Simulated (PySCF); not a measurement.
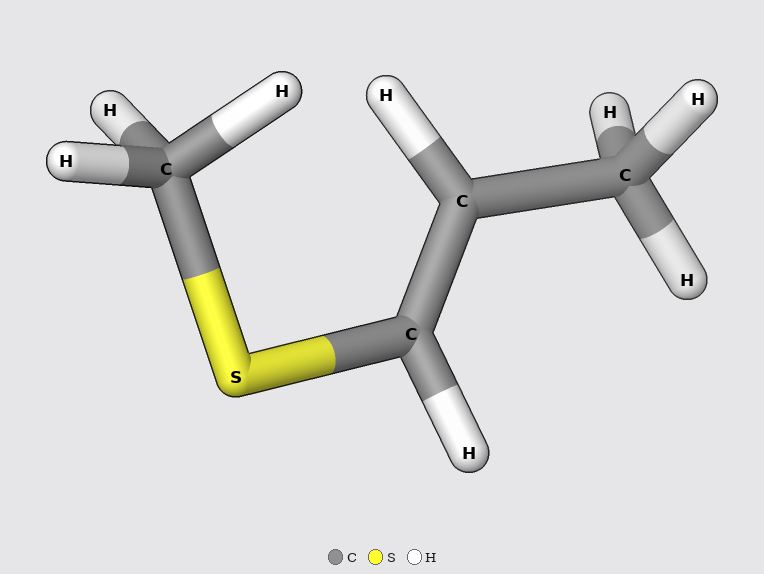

Geometry: a distorted geometry made from a computed GFN2-xTB structure, not a minimum. Level of theory: CAM-B3LYP/def2-SVPD, gas phase (PySCF 2.14.0). Excitations: vertical, linear response.

> Estimate the LUMO energy (Kohn–Sham orbital).

1.05 eV.

> What is the dipole moment?

1.49 D.

> Give the lowest vertical singlet excitation at this level.

5.08 eV.

> Give the HOMO energy (Kohn–Sham orbital) at this level.

−7.47 eV.

The TDDFT CAM-B3LYP/def2-SVPD run behind this (13 atoms in its input) needed 17 s on one thread (processor not recorded).
